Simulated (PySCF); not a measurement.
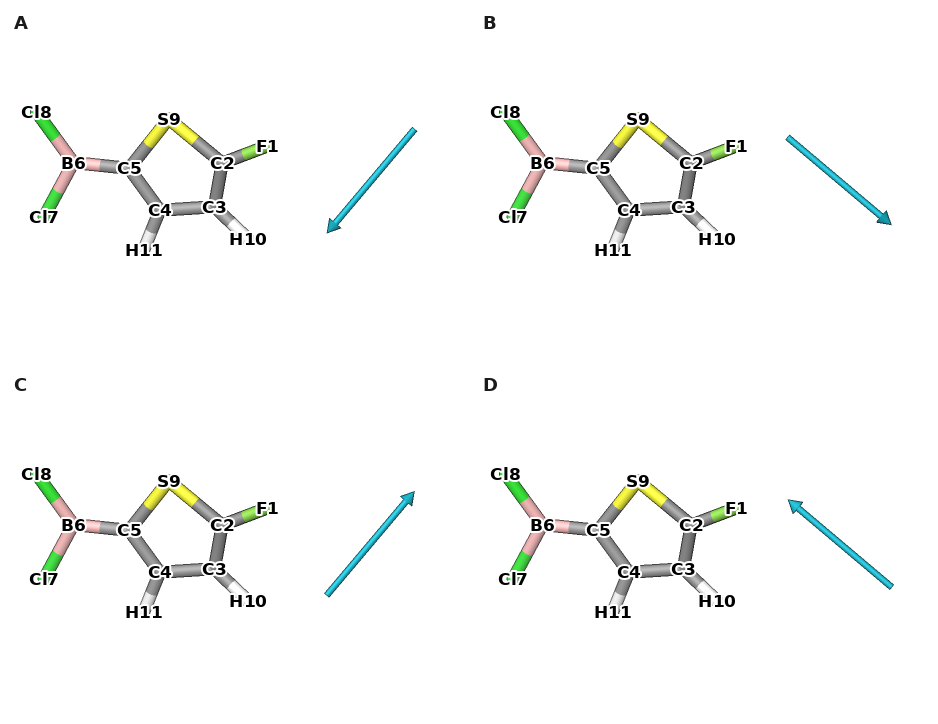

The same molecule four times, each with an arrow. Geometry: a frame of a GFN2-xTB molecular-dynamics simulation, not a minimum. Properties computed with PBE0/pcSseg-1, gas phase (PySCF 2.14.0).

Which arrow points along the dipole moment, from the negative to the positive end?

Answer. B. The dipole moment is 1.55 D; it points from the side of Cl8 to the side of H10 (the outermost atoms at the two ends).

The PBE0/pcSseg-1 NMR shielding run behind this (11 atoms in its input) needed 66 s (wall time) on one thread (processor not recorded).
